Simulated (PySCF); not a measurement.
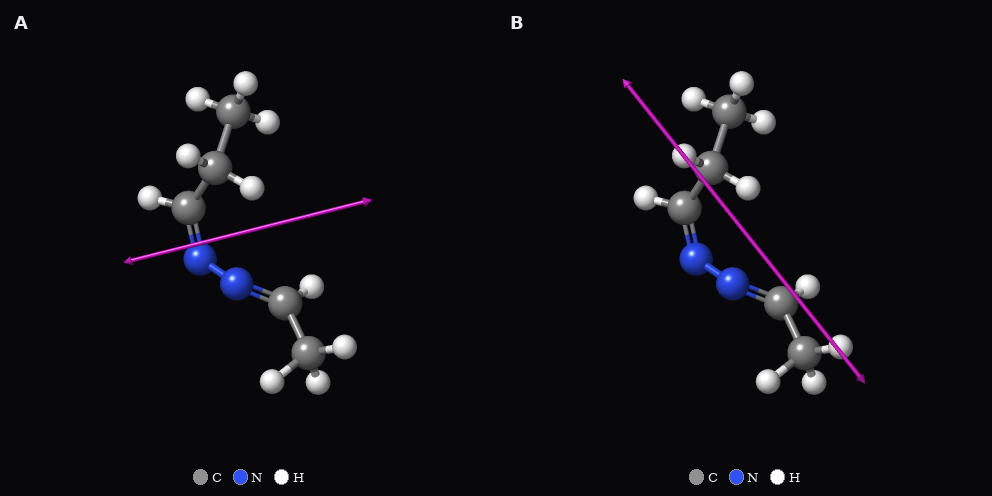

The double arrows show the directions of two transition dipoles from the ground state (lengths mean nothing). Geometry: a distorted geometry made from a computed GFN2-xTB structure, not a minimum. Properties computed with TDDFT B3LYP/def2-SVPD, vertical, gas phase, core orbitals frozen in the response (PySCF 2.14.0).

Question: One belongs to singlet state 1 and one to singlet state 3. Which is which?

Answer: A: state 3, 5.60 eV (221 nm), oscillator strength 0.027, mainly HOMO → LUMO+1 (weight 0.52).
B: state 1, 4.15 eV (299 nm), oscillator strength 0.024, mainly HOMO → LUMO (weight 0.81).

Cost: the TDDFT B3LYP/def2-SVPD run behind this (17 atoms in its input) took 81 s of wall time on one thread (processor not recorded).
